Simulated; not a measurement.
## Simulated STM of W(100)-(2x1)-Te, hollow site

What would an STM show on W(100)-(2x1)-Te, hollow site at several biases?

Calculated with an electronic-structure code; plane-wave DFT, PBE-D3(BJ), built-in PAW, in the first sound run; inputs show where later runs differ.

### Step 1. Set-up

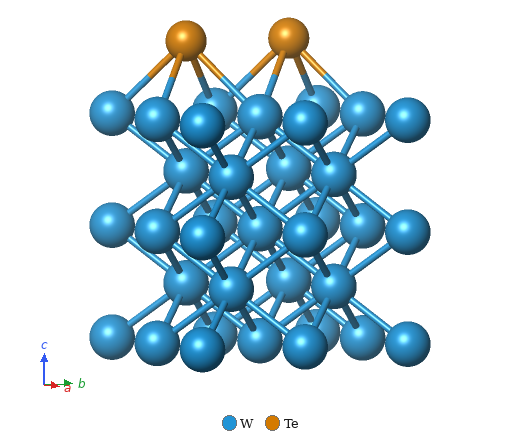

The cell as given, from the side, with the c axis up (tungsten blue, tellurium orange). 1×2×1 cells are drawn. Some periodic images of atoms are drawn too.

The cell holds 11 atoms: 10 W and 1 Te. Its edges and angles: a = 6.320 Å, b = 3.160 Å, c = 25.410 Å, α = 90.0°, β = 90.0°, γ = 90.0°. Vacuum lies along c.

### Step 2. Relaxing the slab

The structure is relaxed first, because levels and dipoles at a surface follow the positions of the outer atoms.

input.yaml reads:

```yaml
crystal:
  lattice:
    - [6.32, 0.0, 0.0]
    - [0.0, 3.16, 0.0]
    - [0.0, 0.0, 25.4097846779]
  atoms:
    - { symbol: W, position: [0.0, 0.0, 0.3345168055] }
    - { symbol: W, position: [0.5, 0.0, 0.3345168055] }
    - { symbol: W, position: [0.25, 0.5, 0.3966975765] }
    - { symbol: W, position: [0.75, 0.5, 0.3966975765] }
    - { symbol: W, position: [0.0, 0.0, 0.4588783474] }
    - { symbol: W, position: [0.5, 0.0, 0.4588783474] }
    - { symbol: W, position: [0.25, 0.5, 0.5210591183] }
    - { symbol: W, position: [0.75, 0.5, 0.5210591183] }
    - { symbol: W, position: [0.0, 0.0, 0.5832398892] }
    - { symbol: W, position: [0.5, 0.0, 0.5832398892] }
    - { symbol: Te, position: [0.25, 0.5, 0.6654831945] }
kpoints:
  mp_grid: { grid: [5, 9, 1] }
hamiltonian:
  xc: pbe
  dispersion: d3bj
scf:
  occupations: { method: fermi_dirac, width: 0.1 }
  convergence: { dr2_threshold: 1.0e-08 }
efield:
  axis: 3
  dipole_correction: true
  ramp_position: 0.97
  ramp_width: 0.06
relax:
  f_tol: 0.015
  max_steps: 90
  constraints: [{ sites: [0, 1, 2, 3] }]
output:
  write_potential: true
  write_density: true
  volumetric_format: npy
```

Run with:

```sh
$ dft run input.yaml --threads 4 --pin off --max-ram 6144MiB --backend cpu --events-out ev --progress --plain --runs-dir out
```

Numbers of over 12 decimals in the logs are rounded to 6 here.

The log of the run:

```text
Engine: dft, x86_64-unknown-linux-gnu
Pseudopotentials: kind: paw
Pseudopotential: W, paw, valence charge 14, recommended cutoff 420 eV (normal), W.paw
Pseudopotential: Te, paw, valence charge 16, recommended cutoff 420 eV (normal), Te.paw
Functional definition: PBE
  parameter kappa = 0.804
  parameter beta = 0.066725
  exchange = pbe_x(kappa = kappa, mu = beta*pi^2/3)
  correlation = pbe_c(beta = beta)
Crystal: 11 atoms, lattice volume = 507.464 Å³
Basis set: ecut = 420 eV, 9939 PW (Γ), exchange–correlation on 90×48×360 points (8 copies of the dense FFT grid, shifted against one another)
Bands: 94, of which v1, the nominal top of the filled ones, is band 78 counted from 1 (77 counted from 0)
Symmetry: 4 space group operations
Space group: Pmm2 (ITA 25), of the structure as read, at distance tolerance 8.0e-5 Å
k-points: 15 of 45
Non-local potential: W, projectors of the file, l = 0: 3, l = 1: 2, l = 2: 2, l = 3: 1
Non-local potential: Te, projectors of the file, l = 0: 2, l = 1: 2, l = 2: 2, l = 3: 2
PAW form: soft (Blöchl's): semilocal exchange-correlation on the pseudo side does not see the compensation charge
PAW one-centre angular grid: W, 590 points (default); XC on 64 Gauss nodes
PAW one-centre angular grid: Te, 590 points (default); XC on 64 Gauss nodes
Initial density: superposition of atomic densities (neutral atoms: chi_scale 0, normalization atom), corrected by the library's trained network
Initial wavefunctions: pseudopotential atomic-orbital guess
Functional: x = pbe(κ = 0.804, μ = 0.219515), c = pbe(β = 0.066725)
SCF iter   1: F=—  HF=-110825.655343 eV  |F-HF|=—  |Δ(HF+E_count)|=         —  Δρ=5.62e-3  dr2=3.64e-1  ethr=1.77e-3  p=0.019 e·Å  D=6.94e-3 V/Å  ΔV_dip=-0.18 eV  dr2_dipole=5.11e-2  V_vac-E_F(+/−)=4.12/4.30 eV  ⟨swp⟩=9.7  Hψ=6906  notcnv=0
efield: sawtooth ramp at fractional position 0.9700 (set: `efield.ramp_position`, or a place that a band, a saddle search or an elastic batch's reference lends), width 0.0600; the density the first Hamiltonian is built on has a dipole p = 0.019 e·Å; the dipole correction subtracts the counter field D = 6.94e-3 V/Å, which shifts the + side's vacuum level by -0.18 eV against the − side's; the planar-averaged density in the ramp window peaks in size at 2.5e-5 e/Å³
preconditioner: auto → LDOS  [metal: Δε(μ)=0.029 eV  Ē_g=4.741 eV  σ=0.100 eV  W_gap=0.07  n_scr=100 (ndim 8)  ℏωp=13.4 eV  f_vac=0.553  D(μ)=11.24/eV (n_scr^D=50)  β→1.0]
SCF iter   2: F=—  HF=-110825.645075 eV  |F-HF|=—  |Δ(HF+E_count)|=   1.03e-2  Δρ=4.30e-3  dr2=2.15e-1  ethr=2.33e-4  p=0.000 e·Å  D=3.00e-5 V/Å  ΔV_dip=-0.00 eV  dr2_dipole=3.38e-5  V_vac-E_F(+/−)=4.26/4.26 eV  ⟨swp⟩=2.5  Hψ=2363  notcnv=0
SCF iter   3: F=—  HF=-110825.618618 eV  |F-HF|=—  |Δ(HF+E_count)|=   2.65e-2  Δρ=1.03e-3  dr2=1.38e-2  ethr=1.38e-4  p=0.003 e·Å  D=1.12e-3 V/Å  ΔV_dip=-0.03 eV  dr2_dipole=1.04e-3  V_vac-E_F(+/−)=4.23/4.26 eV  ⟨swp⟩=2.6  Hψ=2123  notcnv=0
SCF iter   4: F=—  HF=-110825.617973 eV  |F-HF|=—  |Δ(HF+E_count)|=   6.44e-4  Δρ=2.42e-4  dr2=4.85e-4  ethr=8.82e-6  p=0.002 e·Å  D=6.76e-4 V/Å  ΔV_dip=-0.02 eV  dr2_dipole=9.52e-6  V_vac-E_F(+/−)=4.24/4.26 eV  ⟨swp⟩=2.5  Hψ=1965  notcnv=0
SCF iter   5: F=—  HF=-110825.618024 eV  |F-HF|=—  |Δ(HF+E_count)|=   5.08e-5  Δρ=8.53e-5  dr2=4.14e-5  ethr=3.11e-7  p=0.001 e·Å  D=4.95e-4 V/Å  ΔV_dip=-0.01 eV  dr2_dipole=1.42e-6  V_vac-E_F(+/−)=4.24/4.25 eV  ⟨swp⟩=2.7  Hψ=2067  notcnv=0
SCF iter   6: F=—  HF=-110825.618061 eV  |F-HF|=—  |Δ(HF+E_count)|=   3.72e-5  Δρ=3.83e-5  dr2=1.17e-5  ethr=2.65e-8  p=0.002 e·Å  D=5.78e-4 V/Å  ΔV_dip=-0.01 eV  dr2_dipole=4.08e-7  V_vac-E_F(+/−)=4.24/4.25 eV  ⟨swp⟩=3.5  Hψ=2799  notcnv=0
SCF iter   7: F=—  HF=-110825.618024 eV  |F-HF|=—  |Δ(HF+E_count)|=   3.74e-5  Δρ=9.46e-6  dr2=7.44e-7  ethr=7.48e-9  p=0.002 e·Å  D=6.05e-4 V/Å  ΔV_dip=-0.02 eV  dr2_dipole=9.18e-8  V_vac-E_F(+/−)=4.24/4.25 eV  ⟨swp⟩=2.1  Hψ=1897  notcnv=0
SCF iter   8: F=—  HF=-110825.618025 eV  |F-HF|=—  |Δ(HF+E_count)|=   8.16e-7  Δρ=3.11e-6  dr2=1.12e-7  ethr=4.77e-10  p=0.002 e·Å  D=6.33e-4 V/Å  ΔV_dip=-0.02 eV  dr2_dipole=8.43e-9  V_vac-E_F(+/−)=4.24/4.25 eV  ⟨swp⟩=2.8  Hψ=2600  notcnv=0
SCF iter   9: F=—  HF=-110825.618025 eV  |F-HF|=—  |Δ(HF+E_count)|=   7.17e-8  Δρ=1.31e-6  dr2=2.14e-8  ethr=7.17e-11  p=0.002 e·Å  D=6.50e-4 V/Å  ΔV_dip=-0.02 eV  dr2_dipole=5.27e-11  V_vac-E_F(+/−)=4.24/4.25 eV  ⟨swp⟩=2.7  Hψ=2620  notcnv=0
SCF iter  10: F=-110825.618025 eV  HF=-110825.618025 eV  |F-HF|=1.06e-9  |Δ(HF+E_count)|=   1.19e-8  Δρ=4.91e-7  dr2=4.14e-9  ethr=6.41e-12  p=0.002 e·Å  D=6.58e-4 V/Å  ΔV_dip=-0.02 eV  dr2_dipole=7.75e-13  V_vac-E_F(+/−)=4.24/4.25 eV  ⟨swp⟩=10.8  Hψ=10170  notcnv=0
SCF 1 converged in 10 iterations: F = -110825.618025 eV  dr2 = 4.14e-9
  greatest PAW one-centre occupation: 1.000 electrons in one spin orbital (limit 2), on the W atom at site 1 (counted from 0), in its partial waves of l = 0
relax step   1: F+E_penalty+E_count = -110825.61802497 eV  Δ(F+E_penalty+E_count) = +0.000e0 eV  max|allowed force component| = 1.378e0 eV/Å  Δτ_max = 0.0000 Å  (10 SCF iters, accepted)
Initial density: handed on by an earlier stage of this run
Initial wavefunctions: those handed on with the density
iter 1 solved again at ethr=1.72e-3 eV; its pass at ethr=3.10e-3 eV (dr2=2.68e0 eV) is discarded
SCF iter   1: F=—  HF=-110825.952437 eV  |F-HF|=—  |Δ(HF+E_count)|=         —  Δρ=8.10e-3  dr2=2.74e0  ethr=1.72e-3  p=0.002 e·Å  D=6.58e-4 V/Å  ΔV_dip=-0.02 eV  dr2_dipole=7.17e-1  V_vac-E_F(+/−)=4.26/4.28 eV  ⟨swp⟩=1.0  Hψ=5347  notcnv=0
efield: sawtooth ramp at fractional position 0.9700 (set: `efield.ramp_position`, or a place that a band, a saddle search or an elastic batch's reference lends), width 0.0600; the density the first Hamiltonian is built on has a dipole p = 0.002 e·Å; the dipole correction subtracts the counter field D = 6.58e-4 V/Å, which shifts the + side's vacuum level by -0.02 eV against the − side's; the planar-averaged density in the ramp window peaks in size at 3.3e-6 e/Å³
preconditioner: auto → LDOS  [metal: Δε(μ)=0.026 eV  Ē_g=4.829 eV  σ=0.100 eV  W_gap=0.06  n_scr=100 (ndim 8)  ℏωp=13.4 eV  f_vac=0.559  D(μ)=11.04/eV (n_scr^D=42)  β→1.0]
SCF iter   2: F=—  HF=-110825.876637 eV  |F-HF|=—  |Δ(HF+E_count)|=   7.58e-2  Δρ=2.77e-3  dr2=1.10e-1  ethr=1.72e-3  p=0.005 e·Å  D=1.94e-3 V/Å  ΔV_dip=-0.05 eV  dr2_dipole=1.74e-4  V_vac-E_F(+/−)=4.21/4.26 eV  ⟨swp⟩=2.6  Hψ=2138  notcnv=0
[...]
SCF iter   8: F=—  HF=-110825.901715 eV  |F-HF|=—  |Δ(HF+E_count)|=   1.65e-7  Δρ=2.48e-6  dr2=9.69e-8  ethr=4.36e-10  p=0.008 e·Å  D=2.86e-3 V/Å  ΔV_dip=-0.07 eV  dr2_dipole=1.70e-8  V_vac-E_F(+/−)=4.20/4.27 eV  ⟨swp⟩=2.5  Hψ=2176  notcnv=0
SCF iter   9: F=-110825.901716 eV  HF=-110825.901716 eV  |F-HF|=1.10e-8  |Δ(HF+E_count)|=   8.24e-8  Δρ=9.34e-7  dr2=8.32e-9  ethr=6.41e-12  p=0.008 e·Å  D=2.86e-3 V/Å  ΔV_dip=-0.07 eV  dr2_dipole=1.04e-11  V_vac-E_F(+/−)=4.20/4.27 eV  ⟨swp⟩=9.2  Hψ=11352  notcnv=0
SCF 3 converged in 9 iterations: F = -110825.901716 eV  dr2 = 8.32e-9
relax step   3: F+E_penalty+E_count = -110825.90171553 eV  Δ(F+E_penalty+E_count) = -4.229e-2 eV  max|allowed force component| = 1.993e-1 eV/Å  Δτ_max = 0.1473 Å  (9 SCF iters, accepted)
[...]
relax step   4: F+E_penalty+E_count = -110825.92047619 eV  Δ(F+E_penalty+E_count) = -1.876e-2 eV  max|allowed force component| = 4.918e-2 eV/Å  Δτ_max = 0.0615 Å  (9 SCF iters, accepted)
SCF iter   1: F=—  HF=-110825.921222 eV  |F-HF|=—  |Δ(HF+E_count)|=         —  Δρ=5.25e-4  dr2=2.46e-3  ethr=3.66e-5  p=0.007 e·Å  D=2.43e-3 V/Å  ΔV_dip=-0.06 eV  dr2_dipole=2.56e-5  V_vac-E_F(+/−)=4.20/4.27 eV  ⟨swp⟩=2.0  Hψ=2369  notcnv=0
efield: sawtooth ramp at fractional position 0.9700 (set: `efield.ramp_position`, or a place that a band, a saddle search or an elastic batch's reference lends), width 0.0600; the density the first Hamiltonian is built on has a dipole p = 0.007 e·Å; the dipole correction subtracts the counter field D = 2.43e-3 V/Å, which shifts the + side's vacuum level by -0.06 eV against the − side's; the planar-averaged density in the ramp window peaks in size at 1.7e-6 e/Å³
preconditioner: auto → LDOS  [metal: Δε(μ)=0.036 eV  Ē_g=4.863 eV  σ=0.100 eV  W_gap=0.09  n_scr=100 (ndim 8)  ℏωp=13.4 eV  f_vac=0.562  D(μ)=10.62/eV (n_scr^D=40)  β→1.0]
SCF iter   2: F=—  HF=-110825.921052 eV  |F-HF|=—  |Δ(HF+E_count)|=   1.70e-4  Δρ=2.86e-4  dr2=1.46e-3  ethr=1.57e-6  p=0.006 e·Å  D=2.22e-3 V/Å  ΔV_dip=-0.06 eV  dr2_dipole=1.15e-8  V_vac-E_F(+/−)=4.21/4.27 eV  ⟨swp⟩=2.8  Hψ=2217  notcnv=0
SCF iter   3: F=—  HF=-110825.920912 eV  |F-HF|=—  |Δ(HF+E_count)|=   1.40e-4  Δρ=8.55e-5  dr2=1.28e-4  ethr=9.35e-7  p=0.006 e·Å  D=2.17e-3 V/Å  ΔV_dip=-0.06 eV  dr2_dipole=7.07e-7  V_vac-E_F(+/−)=4.21/4.27 eV  ⟨swp⟩=2.2  Hψ=1943  notcnv=0
SCF iter   4: F=—  HF=-110825.920897 eV  |F-HF|=—  |Δ(HF+E_count)|=   1.49e-5  Δρ=1.32e-5  dr2=1.83e-6  ethr=8.18e-8  p=0.006 e·Å  D=2.19e-3 V/Å  ΔV_dip=-0.06 eV  dr2_dipole=3.30e-8  V_vac-E_F(+/−)=4.21/4.27 eV  ⟨swp⟩=3.0  Hψ=2268  notcnv=0
SCF iter   5: F=—  HF=-110825.920871 eV  |F-HF|=—  |Δ(HF+E_count)|=   2.55e-5  Δρ=4.29e-6  dr2=1.94e-7  ethr=1.17e-9  p=0.006 e·Å  D=2.18e-3 V/Å  ΔV_dip=-0.06 eV  dr2_dipole=1.96e-9  V_vac-E_F(+/−)=4.21/4.27 eV  ⟨swp⟩=3.2  Hψ=2817  notcnv=0
SCF iter   6: F=—  HF=-110825.920871 eV  |F-HF|=—  |Δ(HF+E_count)|=   1.19e-7  Δρ=1.79e-6  dr2=5.54e-8  ethr=1.25e-10  p=0.006 e·Å  D=2.18e-3 V/Å  ΔV_dip=-0.06 eV  dr2_dipole=2.20e-10  V_vac-E_F(+/−)=4.21/4.27 eV  ⟨swp⟩=2.7  Hψ=2561  notcnv=0
SCF iter   7: F=-110825.920871 eV  HF=-110825.920871 eV  |F-HF|=6.69e-9  |Δ(HF+E_count)|=   5.91e-9  Δρ=5.19e-7  dr2=2.07e-9  ethr=6.41e-12  p=0.006 e·Å  D=2.18e-3 V/Å  ΔV_dip=-0.06 eV  dr2_dipole=7.51e-12  V_vac-E_F(+/−)=4.21/4.27 eV  ⟨swp⟩=9.1  Hψ=10818  notcnv=0
SCF 5 converged in 7 iterations: F = -110825.920871 eV  dr2 = 2.07e-9
  greatest PAW one-centre occupation: 1.000 electrons in one spin orbital (limit 2), on the W atom at site 0 (counted from 0), in its partial waves of l = 0
relax step   5: F+E_penalty+E_count = -110825.92087137 eV  Δ(F+E_penalty+E_count) = -3.952e-4 eV  max|allowed force component| = 9.353e-3 eV/Å  Δτ_max = 0.0081 Å  (7 SCF iters, accepted)
NSCF: frozen V_eff on 15 k-points
the band table was solved once a step of the walk had ended and its energy, with any forces and stress, was formed, with the checks that follow a solve (6514 applications of the Hamiltonian). They found nothing against the state; the energy, forces and stress were not computed again (output.eigenvalues in the input reference)
WARN: The output density's exchange-correlation potential varies sharply where the density is thin. Do not read a vacuum level from v_tot or v_xc, or from such a field of the output density. On a cell that repeats whose density bears no net charge and no dipole along the vacuum's axis use v_es (v_loc + v_h of the components); under efield.dipole_correction with no amplitude use v_es + v_field, which holds any externa [...]
SCF converged after 7 iterations
Free energy (F): -110825.920871 eV
Harris-Foulkes:  -110825.920871 eV  (|F-HF|=6.69e-9)
Internal energy: -110825.576344 eV  (E = F + TS)
E sigma→0 (E₀):  -110825.748608 eV
Entropy (-TS):   -0.344528 eV (-31.321 meV/atom)
Fermi energy:    5.071033 eV
Dipole field:    D = 0.002173 V/Å  (p = 0.006093 e·Å, saw-weighted, corrected)
Work function:   Φ+ = 4.2099 eV   Φ− = 4.2651 eV
Levels:          The Fermi level and band energies are counted from a zero that moves with the ramp; work functions are not
--- Per-component energies (eV) ---
  E_band       = -3563.396644
  E_kinetic    = 4666.829807
  E_local      = -201894.363497  (includes V_loc(G=0)·N_el)
  E_nonlocal   = -296.432908
  E_hartree    = 99035.032960
  E_xc         = -2783.323477
  E_vxc        = -2478.411773  (∫ρ·V_xc dr)
  E_paw        = -90288.673009  (= ΣΔE_a)
  E_vpaw       = -1631.272399  (= ΣTr[D̂ρ^β])
  E_aug_tail   = -0.000768  (compensation charges beyond the density's cutoff)
  E_efield     = 0.000007  (sawtooth field / dipole correction)
  E_vefield    = 0.186515  (∫n·V_field dr)
  E_ewald      = 80740.723176
  E_disp       = -5.368634  (pairwise vdW)
  E_smearing   = -0.344528  (= −TS)
  E_closure    = 0.000000  (closes the sum)
  Σ components = -110825.920871   (vs F -110825.920871, Δ=0.00e0)
--- Forces (eV/Å), atoms counted from 1 ---
  atom   1  W      0.06367423     0.00000000     1.38112917
  atom   2  W     -0.06367423     0.00000000     1.38112917
  atom   3  W     -0.00000000     0.00000000    -1.47072277
  atom   4  W     -0.00000000     0.00000000    -1.28260762
  atom   5  W      0.00467020     0.00000000    -0.00935317
  atom   6  W     -0.00467020     0.00000000    -0.00935317
  atom   7  W      0.00000000     0.00000000     0.00409170
  atom   8  W      0.00000000     0.00000000     0.00304394
  atom   9  W      0.00213106     0.00000000     0.00013312
  atom  10  W     -0.00213106     0.00000000     0.00013312
  atom  11  Te     0.00000000     0.00000000     0.00233020
  max |Σ_I F_I| component: 4.63e-5 eV/Å
--- Band table (eV; the first three rows and the last of 15) ---
  k-point 0: bands = [... 74 lower, 4.7029, 4.7314, 4.7677, 4.8307, 5.0908, 5.1244, 5.1405, 5.2755, ... 12 higher]
  k-point 1: bands = [... 74 lower, 4.5724, 4.6423, 4.8248, 4.9582, 5.0521, 5.2537, 5.2570, 5.6384, ... 12 higher]
  k-point 2: bands = [... 74 lower, 4.3538, 4.3580, 4.4437, 4.9457, 5.1917, 5.5408, 5.6592, 5.8034, ... 12 higher]
  k-point 14: bands = [... 74 lower, 4.2715, 4.6338, 4.7888, 5.0510, 5.1841, 5.4125, 5.9616, 6.1092, ... 12 higher]
--- Relaxed structure (5 steps of the walk, 5 accepted, 0 SCFs on fresh bases) ---
  F+E_penalty+E_count = -110825.92087137 eV   max|allowed force component| = 9.353e-3 eV/Å
  atoms:
    - { symbol: W, position: [0.0, 0.0, 0.3345168055] }
    - { symbol: W, position: [0.500000, 0.0, 0.3345168055] }
    - { symbol: W, position: [0.250000, 0.500000, 0.396698] }
    - { symbol: W, position: [0.75, 0.500000, 0.396698] }
    - { symbol: W, position: [-0.00237066, 0.0, 0.458383] }
    - { symbol: W, position: [0.502371, 0.0, 0.458383] }
    - { symbol: W, position: [0.250000, 0.500000, 0.519413] }
    - { symbol: W, position: [0.75, 0.500000, 0.522901] }
    - { symbol: W, position: [0.012765, 0.0, 0.580170] }
    - { symbol: W, position: [0.487235, 0.0, 0.580170] }
    - { symbol: Te, position: [0.250000, 0.500000, 0.654754] }
```

It took 67 s on 4 threads of Intel Xeon 6975P-C (Granite Rapids), shared host; peak memory 1.5 GiB.

The steps of the relaxation:

| step | energy less that of the first step (eV) | largest force component (eV/Å) |
| --- | --- | --- |
| 1 | 0.0000 | 1.3775 |
| 2 | -0.2414 | 0.8447 |
| 3 | -0.2837 | 0.1993 |
| 4 | -0.3025 | 0.0492 |
| 5 | -0.3028 | 0.0094 |

The run keeps the 4 symmetry operations that it works with, so distortions that break them were not tested.

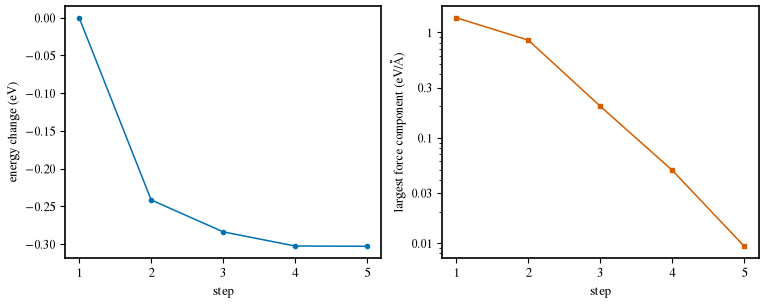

Energy and largest force along the relaxation.

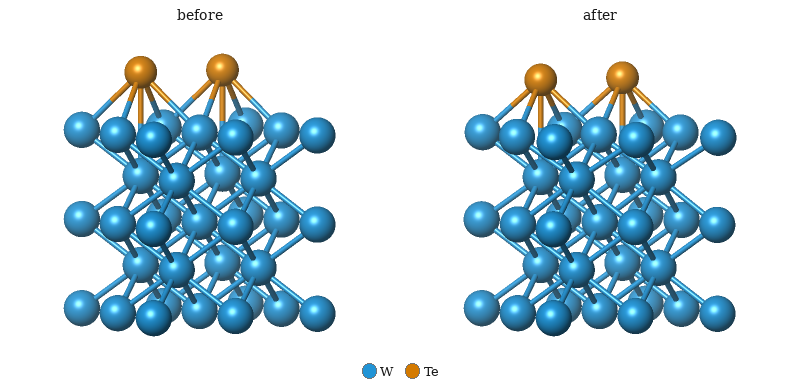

Before and after, at one scale.

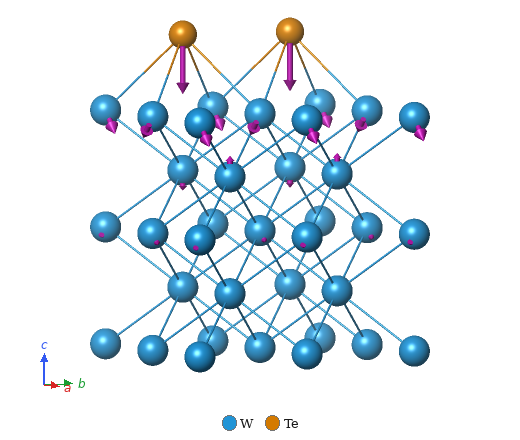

Displacements in the relaxation, exaggerated; the longest in the cell stands for 0.27 Å. 1×2×1 cells are drawn. Some periodic images of atoms are drawn too.

The atoms that moved most (Å):

| atom | dx | dy | dz | length |
| --- | --- | --- | --- | --- |
| Te11 | 0.000 | 0.000 | -0.273 | 0.273 |
| W10 | -0.081 | 0.000 | -0.078 | 0.112 |
| W9 | 0.081 | 0.000 | -0.078 | 0.112 |
| W8 | 0.000 | 0.000 | 0.047 | 0.047 |
| W7 | 0.000 | 0.000 | -0.042 | 0.042 |
| W5 | -0.015 | 0.000 | -0.013 | 0.020 |
| W6 | 0.015 | 0.000 | -0.013 | 0.020 |

This step gave:

```
energy at zero smearing        : -110825.7486 eV
work function, upper face      : 4.210 eV
work function, lower face      : 4.265 eV
dipole along the normal        : 0.006093 e·Å
step between the vacuum levels : -0.05521 eV
```

The relaxation took 5 steps and lowered the energy by 0.30 eV; the largest force on the free atoms ends at 0.0094 eV/Å.

The work function of the upper face is 4.21 eV.

[end of part 1 of 3]

[Logs are printed without paths, hosts, clocks, repeated set-up lines and the standing remarks that a program may print on its own settings, such as how far it seeks lower states.]

[Hosts, paths, dates, database ids (printed as entryN), source tags and the programs' standing remarks are cut or masked in the printed files.]
